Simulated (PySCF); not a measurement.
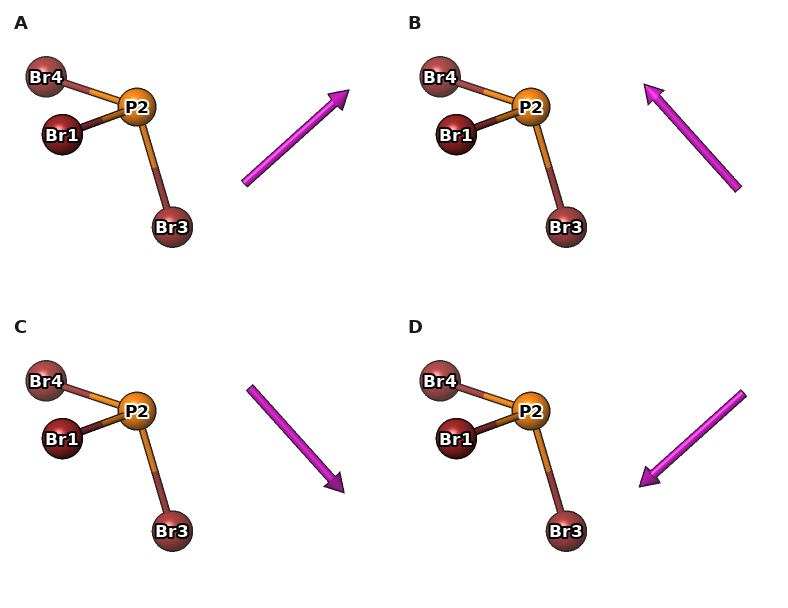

The same molecule four times, each with an arrow. Computed geometry: PBE0-D3(BJ)/def2-TZVP optimisation. No frequency run is at hand to confirm it as a minimum. Properties computed with WP04/pcSseg-2 in chloroform (IEF-PCM) (PySCF 2.14.0).

Question: Which arrow points along the dipole moment, from the negative to the positive end?

Answer: A. The dipole moment is 0.82 D; it points from the side of Br1, Br3, Br4 to the side of P2 (the outermost atoms at the two ends).

The WP04/pcSseg-2 NMR shielding run behind this (4 atoms in its input) needed 32 s of wall time on one thread of Arm Neoverse V2, with a peak memory of 1.1 GiB. The host was shared with other jobs.
